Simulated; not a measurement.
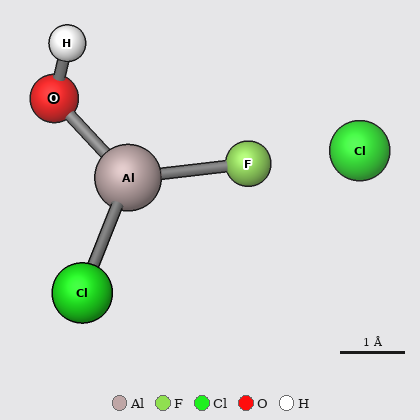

**Figure 1.** The starting structure (ball-and-stick view, seen at a tilt). Sticks mark near contacts.

# Run report: AlHCl2OF, geometry relaxation (part 1 of 2)

The run: geometry relaxation of AlHCl2OF, multiplicity 2. Method and program: UKS PBE0-D4/cc-pVDZ.

The run did not end well. The input holds or restrains some coordinates. It belongs to a series of runs on one base structure; here: pulled along the bonds that form and break, towards end B.

## Input
```yaml
crystal:
  periodic: [false, false, false]
  atoms:
    - { symbol: Al, position_ang: [0.0, 0.0, 0.0] }
    - { symbol: F, position_ang: [0.0, 0.0, 1.94] }
    - { symbol: Cl, position_ang: [1.9312, 0.0, -1.115] }
    - { symbol: O, position_ang: [-1.5415, 0.0, -0.89] }
    - { symbol: H, position_ang: [-2.0512, -0.8467, -0.6815] }
    - { symbol: Cl, position_ang: [0.0, 0.0, 3.74] }
magnetization:
  spin_polarized: true
  initial_magnetization: 1
basis:
  gaussian: { orbitals: cc-pVDZ }
hamiltonian:
  xc: pbe0
  dispersion: d4
relax:
  f_tol: 0.15
  max_steps: 25
  restrain:
    - { distance: [1, 5], at: 1.5, k: 30.0 }
    - { distance: [0, 1], at: 2.89, k: 30.0 }
output:
  orbitals: {}
```

Launched with:
```bash
dft run input.yaml --threads 4 --pin off --max-ram 5120MiB --backend cpu --events-out ev --progress --plain --runs-dir out
```

## Log
```
The last accepted step is kept in [file] (removed where the run ends without a failure and the disk answers)
Engine: dft, x86_64-unknown-linux-gnu
Functional definition: PBE0
  parameter a = 0.25
  parameter kappa = 0.804
  parameter beta = 0.06672455060314922
  exchange = (1 - a)*pbe_x(kappa = kappa, mu = beta*pi^2/3) + a*exact_x
  correlation = pbe_c(beta = beta)
944 factors; integrals over basis functions are off by at most 5.4e-4 eV
mean field evaluation 1: about -36402.4069 eV, gradient 3.8e1 eV
mean field evaluation 2: about -36383.1636 eV, gradient 7.8e1 eV
mean field evaluation 4: about -36407.7799 eV, gradient 5.8e0 eV
mean field evaluation 8: about -36407.9304 eV, gradient 1.3e-1 eV
mean field evaluation 16: about -36407.9305 eV, gradient 1.5e-4 eV
mean field -36407.93050982 eV, -1337.9667680543 hartree, gradient 1.4e-5 eV, S^2 0.753256; 0 other end points of the search recorded, 0 dependent functions left out
the calculation of the forces begins
reference -36407.93054003 eV, -1337.9667691644 hartree; 33, 32 occupied and 54, 55 virtual orbitals, 944 factors
relax step   1: F+E_penalty+E_count = -36408.04073991 eV  Δ(F+E_penalty+E_count) = +0.000e0 eV  max|allowed force component| = 8.090e0 eV/Å  E_restraint = 14.88750000 eV  max|allowed force component, restraints' pulls added| = 2.941e1 eV/Å  Δτ_max = 0.0000 Å  (34 SCF iters, accepted)
  distance F 1 - Cl 5 = 1.8000 Å
  distance Al 0 - F 1 = 1.9400 Å
these checks for a lower state are left out or cut short: starts, cluster_reference, orbital_swaps, neighbouring_geometries, increment
944 factors; integrals over basis functions are off by at most 6.6e-4 eV
mean field -36406.97320935 eV, -1337.9315879110 hartree, gradient 1.6e-5 eV, S^2 0.756874; 0 other end points of the search recorded, 0 dependent functions left out
[... from here on the field's lines of each further geometry are left out, up to the last ...]
relax step   2: F+E_penalty+E_count = -36407.08471407 eV  Δ(F+E_penalty+E_count) = +9.560e-1 eV  max|allowed force component| = 6.009e0 eV/Å  E_restraint = 6.27706558 eV  max|allowed force component, restraints' pulls added| = 1.892e1 eV/Å  Δτ_max = 0.1965 Å  (41 SCF iters, accepted)
relax step   3: F+E_penalty+E_count = -36406.11739359 eV  Δ(F+E_penalty+E_count) = +9.673e-1 eV  max|allowed force component| = 4.799e0 eV/Å  E_restraint = 0.97981292 eV  max|allowed force component, restraints' pulls added| = 5.333e0 eV/Å  Δτ_max = 0.1903 Å  (40 SCF iters, accepted)
relax step   4: F+E_penalty+E_count = -36406.23222004 eV  Δ(F+E_penalty+E_count) = -1.148e-1 eV  max|allowed force component| = 3.373e0 eV/Å  E_restraint = 0.16046228 eV  max|allowed force component, restraints' pulls added| = 1.041e0 eV/Å  Δτ_max = 0.1924 Å  (37 SCF iters, accepted)
relax step   5: F+E_penalty+E_count = -36406.32698154 eV  Δ(F+E_penalty+E_count) = -9.476e-2 eV  max|allowed force component| = 3.174e0 eV/Å  E_restraint = 0.16271177 eV  max|allowed force component, restraints' pulls added| = 9.521e-1 eV/Å  Δτ_max = 0.1949 Å  (37 SCF iters, accepted)
relax step   6: F+E_penalty+E_count = -36406.40679510 eV  Δ(F+E_penalty+E_count) = -7.981e-2 eV  max|allowed force component| = 2.890e0 eV/Å  E_restraint = 0.18635455 eV  max|allowed force component, restraints' pulls added| = 5.909e-1 eV/Å  Δτ_max = 0.1333 Å  (34 SCF iters, accepted)
relax step   7: F+E_penalty+E_count = -36406.34963208 eV  Δ(F+E_penalty+E_count) = +5.716e-2 eV  max|allowed force component| = 2.946e0 eV/Å  E_restraint = 0.18144669 eV  max|allowed force component, restraints' pulls added| = 1.993e0 eV/Å  Δτ_max = 0.1910 Å  (40 SCF iters, rejected (line search))
relax step   8: F+E_penalty+E_count = -36406.40882577 eV  Δ(F+E_penalty+E_count) = -2.031e-3 eV  max|allowed force component| = 3.184e0 eV/Å  E_restraint = 0.15549553 eV  max|allowed force component, restraints' pulls added| = 1.401e-1 eV/Å  Δτ_max = 0.0955 Å  (35 SCF iters, accepted)
relax step   9: F+E_penalty+E_count = -36406.40708308 eV  Δ(F+E_penalty+E_count) = +1.743e-3 eV  max|allowed force component| = 3.214e0 eV/Å  E_restraint = 0.15332960 eV  max|allowed force component, restraints' pulls added| = 7.535e-1 eV/Å  Δτ_max = 0.0979 Å  (35 SCF iters, accepted)
relax step  10: F+E_penalty+E_count = -36406.41898861 eV  Δ(F+E_penalty+E_count) = -1.191e-2 eV  max|allowed force component| = 3.156e0 eV/Å  E_restraint = 0.15376678 eV  max|allowed force component, restraints' pulls added| = 2.092e-1 eV/Å  Δτ_max = 0.1500 Å  (35 SCF iters, accepted)
relax step  11: F+E_penalty+E_count = -36406.42964614 eV  Δ(F+E_penalty+E_count) = -1.066e-2 eV  max|allowed force component| = 3.046e0 eV/Å  E_restraint = 0.15579211 eV  max|allowed force component, restraints' pulls added| = 1.552e-1 eV/Å  Δτ_max = 0.1241 Å  (36 SCF iters, accepted)
relax step  12: F+E_penalty+E_count = -36406.44937184 eV  Δ(F+E_penalty+E_count) = -1.973e-2 eV  max|allowed force component| = 2.302e0 eV/Å  E_restraint = 0.20104578 eV  max|allowed force component, restraints' pulls added| = 1.279e0 eV/Å  Δτ_max = 0.1990 Å  (40 SCF iters, rejected (line search))
relax step  13: F+E_penalty+E_count = -36406.44788774 eV  Δ(F+E_penalty+E_count) = -1.824e-2 eV  max|allowed force component| = 2.863e0 eV/Å  E_restraint = 0.16763537 eV  max|allowed force component, restraints' pulls added| = 4.768e-1 eV/Å  Δτ_max = 0.0960 Å  (36 SCF iters, accepted)
relax step  14: F+E_penalty+E_count = -36406.45933973 eV  Δ(F+E_penalty+E_count) = -1.145e-2 eV  max|allowed force component| = 2.641e0 eV/Å  E_restraint = 0.17160429 eV  max|allowed force component, restraints' pulls added| = 6.616e-1 eV/Å  Δτ_max = 0.0963 Å  (36 SCF iters, accepted)
relax step  15: F+E_penalty+E_count = -36406.48430842 eV  Δ(F+E_penalty+E_count) = -2.497e-2 eV  max|allowed force component| = 2.287e0 eV/Å  E_restraint = 0.19577637 eV  max|allowed force component, restraints' pulls added| = 1.122e0 eV/Å  Δτ_max = 0.1227 Å  (36 SCF iters, accepted)
relax step  16: F+E_penalty+E_count = -36406.50678353 eV  Δ(F+E_penalty+E_count) = -2.248e-2 eV  max|allowed force component| = 1.862e0 eV/Å  E_restraint = 0.22945540 eV  max|allowed force component, restraints' pulls added| = 1.543e0 eV/Å  Δτ_max = 0.1673 Å  (40 SCF iters, rejected (line search))
relax step  17: F+E_penalty+E_count = -36406.47362071 eV  Δ(F+E_penalty+E_count) = +1.069e-2 eV  max|allowed force component| = 2.423e0 eV/Å  E_restraint = 0.17007155 eV  max|allowed force component, restraints' pulls added| = 7.257e-1 eV/Å  Δτ_max = 0.0831 Å  (36 SCF iters, accepted)
relax step  18: F+E_penalty+E_count = -36406.44064508 eV  Δ(F+E_penalty+E_count) = +3.298e-2 eV  max|allowed force component| = 2.720e0 eV/Å  E_restraint = 0.12727882 eV  max|allowed force component, restraints' pulls added| = 1.734e-1 eV/Å  Δτ_max = 0.0961 Å  (36 SCF iters, accepted)
relax step  19: F+E_penalty+E_count = -36406.43472590 eV  Δ(F+E_penalty+E_count) = +5.919e-3 eV  max|allowed force component| = 2.764e0 eV/Å  E_restraint = 0.12029475 eV  max|allowed force component, restraints' pulls added| = 2.288e-1 eV/Å  Δτ_max = 0.0315 Å  (34 SCF iters, accepted)
relax step  20: F+E_penalty+E_count = -36406.44143216 eV  Δ(F+E_penalty+E_count) = -6.706e-3 eV  max|allowed force component| = 2.668e0 eV/Å  E_restraint = 0.12381129 eV  max|allowed force component, restraints' pulls added| = 1.377e-1 eV/Å  Δτ_max = 0.0363 Å  (35 SCF iters, accepted)
relax step  21: F+E_penalty+E_count = -36406.52278838 eV  Δ(F+E_penalty+E_count) = -8.136e-2 eV  max|allowed force component| = 1.482e0 eV/Å  E_restraint = 0.22676523 eV  max|allowed force component, restraints' pulls added| = 1.504e0 eV/Å  Δτ_max = 0.1970 Å  (40 SCF iters, rejected (line search))
relax step  22: F+E_penalty+E_count = -36406.47262473 eV  Δ(F+E_penalty+E_count) = -3.119e-2 eV  max|allowed force component| = 2.212e0 eV/Å  E_restraint = 0.15113866 eV  max|allowed force component, restraints' pulls added| = 4.247e-1 eV/Å  Δτ_max = 0.0962 Å  (35 SCF iters, accepted)
relax step  23: F+E_penalty+E_count = -36406.46497842 eV  Δ(F+E_penalty+E_count) = +7.646e-3 eV  max|allowed force component| = 2.223e0 eV/Å  E_restraint = 0.13579583 eV  max|allowed force component, restraints' pulls added| = 1.840e-1 eV/Å  Δτ_max = 0.0999 Å  (36 SCF iters, accepted)
the calculation of the forces begins
reference -36406.37953596 eV, -1337.9097708160 hartree; 33, 32 occupied and 54, 55 virtual orbitals, 944 factors
relax step  24: F+E_penalty+E_count = -36406.49842893 eV  Δ(F+E_penalty+E_count) = -3.345e-2 eV  max|allowed force component| = 1.711e0 eV/Å  E_restraint = 0.16870480 eV  max|allowed force component, restraints' pulls added| = 6.832e-1 eV/Å  Δτ_max = 0.1446 Å  (35 SCF iters, accepted)
  distance F 1 - Cl 5 = 1.6060 Å
  distance Al 0 - F 1 = 2.8858 Å
these checks for a lower state are left out or cut short: starts, cluster_reference, orbital_swaps, neighbouring_geometries, increment
944 factors; integrals over basis functions are off by at most 6.7e-4 eV
mean field evaluation 192: about -36406.3291 eV, gradient 2.7e-3 eV
mean field -36406.32908251 eV, -1337.9079166861 hartree, gradient 1.6e-5 eV, S^2 0.752140; 0 other end points of the search recorded, 0 dependent functions left out
the calculation of the forces begins
reference -36406.32911246 eV, -1337.9079177866 hartree; 33, 32 occupied and 54, 55 virtual orbitals, 944 factors
relax step  25: F+E_penalty+E_count = -36406.44969548 eV  Δ(F+E_penalty+E_count) = +4.873e-2 eV  max|allowed force component| = 2.107e0 eV/Å  E_restraint = 0.12264008 eV  max|allowed force component, restraints' pulls added| = 7.296e-1 eV/Å  Δτ_max = 0.1055 Å  (36 SCF iters, rejected (line search))
  distance F 1 - Cl 5 = 1.5901 Å
  distance Al 0 - F 1 = 2.8828 Å
```

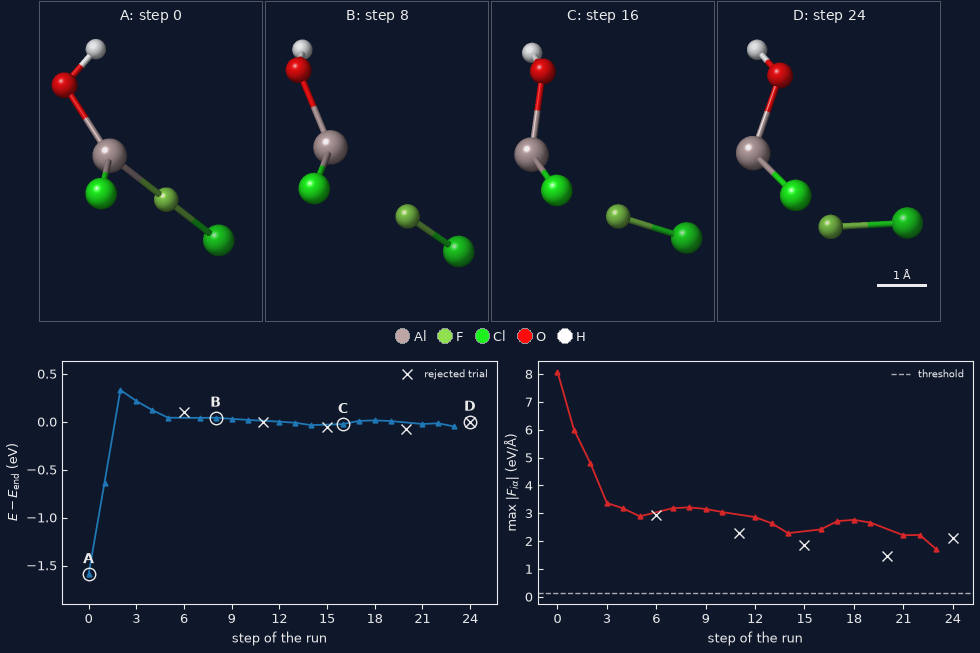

**Figure 2.** Frames of the restrained relaxation (ball-and-stick view, seen at a tilt) above the curves, on which the letters mark them (the first geometry is step 0 here and step 1 in the log).

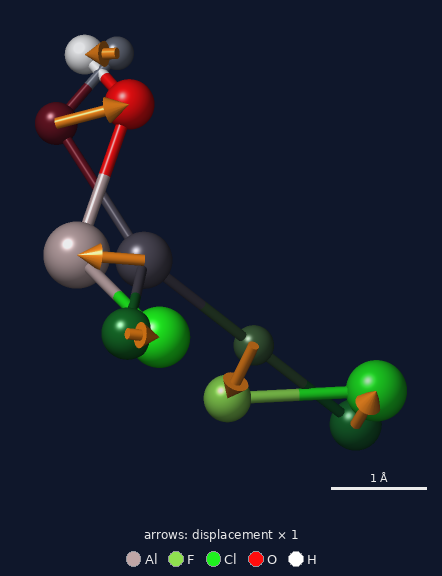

**Figure 3.** Start (faint) and end (solid) with the displacements as orange arrows, at true length (ball-and-stick view, seen at a tilt). The two geometries are laid on each other by the best rigid fit. The relaxation stopped without meeting its thresholds, so the last structure isn't shown to be converged. After 24 geometry steps the energy has risen by 1.591 eV. The largest force component goes from 8.1 to 2.1 eV/Å. The line search rejected the trial steps at points 6, 11, 15, 20, 24 (counted from 0) and went back. The atom that moves furthest after the best rigid fit is O4 (0.82 Å). Largest moves by element: O 0.82 Å, F 0.78 Å, Al 0.72 Å, Cl 0.63 Å, H 0.38 Å. Among the contacts that change: Al1–F2 1.940 → 2.883 Å, F2–Cl6 1.800 → 1.590 Å, Al1–Cl3 2.230 → 2.144 Å, O4–H5 1.010 → 0.950 Å. Bonds break: Al1–F2 (1.94 → 2.88 Å). Among the angles that change: Al1–O4–H5 109.5° → 120.9°, Cl3–Al1–O4 120.0° → 116.3°. (Atoms are counted from 1 in the order of the input.)

Time and hardware: the PBE0-D4/cc-pVDZ relaxation behind this (6 atoms in its input) lasted 40 s of wall time on 4 threads of AMD EPYC 7B13 (Zen 3), with a peak memory of 0.3 GiB. The host was shared, and the program was a development build.
